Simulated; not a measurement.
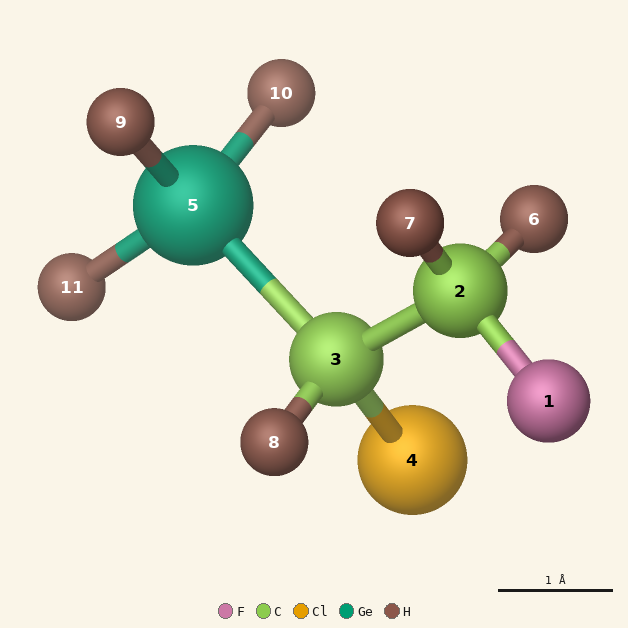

The geometry was computed by an optimisation with PBE0-D4/def2-TZVP. No frequency run is at hand to confirm it as a minimum.

What are the angles F1–C2–C3, F1–C2–H6, F1–C2–H7, C3–C2–H6, C3–C2–H7, C2–C3–Cl4, C2–C3–Ge5, C2–C3–H8, Cl4–C3–Ge5, Cl4–C3–H8, Ge5–C3–H8, C3–Ge5–H9, C3–Ge5–H10, C3–Ge5–H11?

```csv
angle,degrees
F1–C2–C3,111.3
F1–C2–H6,108.0
F1–C2–H7,107.6
C3–C2–H6,111.2
C3–C2–H7,109.3
C2–C3–Cl4,111.0
C2–C3–Ge5,112.3
C2–C3–H8,109.6
Cl4–C3–Ge5,108.2
Cl4–C3–H8,106.3
Ge5–C3–H8,109.2
C3–Ge5–H9,109.1
C3–Ge5–H10,108.5
C3–Ge5–H11,108.0
```

Timing: the PBE0-D4/def2-TZVP relaxation behind this (11 atoms in its input) needed 23 s on one NVIDIA H100 GPU, with 2 threads of AMD EPYC 7R13. The host and GPU were shared, and the program was a development build.
